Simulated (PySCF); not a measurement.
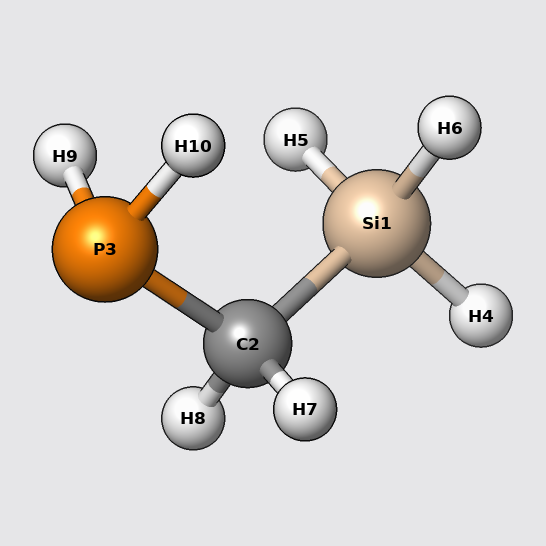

Computed geometry: GFN2-xTB optimisation. No frequency run is at hand to confirm it as a minimum. Properties computed with B3LYP/pcJ-1 indirect spin-spin coupling, non-relativistic, gas phase (PySCF 2.14.0). Isotopes: 13C, 1H, 31P, 29Si.

Give the spin–spin coupling constants of these pairs, with the number of bonds between them: Si1/H6, P3/H9, P3/H10, Si1/H7, P3/H6.

```tsv
pair	bonds apart	J (Hz)
Si1, H6	1	−215.7
P3, H9	1	183.2
P3, H10	1	183.2
Si1, H7	2	4.0
P3, H6	3	1.1
```

The geometry is semi-empirical. Around P, Si such bond lengths and angles can be off by a tenth of an ångström or more and by several degrees, and values that hang on the shape move with them.

Run time: the B3LYP/pcJ-1 indirect spin-spin coupling run behind this (10 atoms in its input) took 30 s of wall time on one thread (processor not recorded).
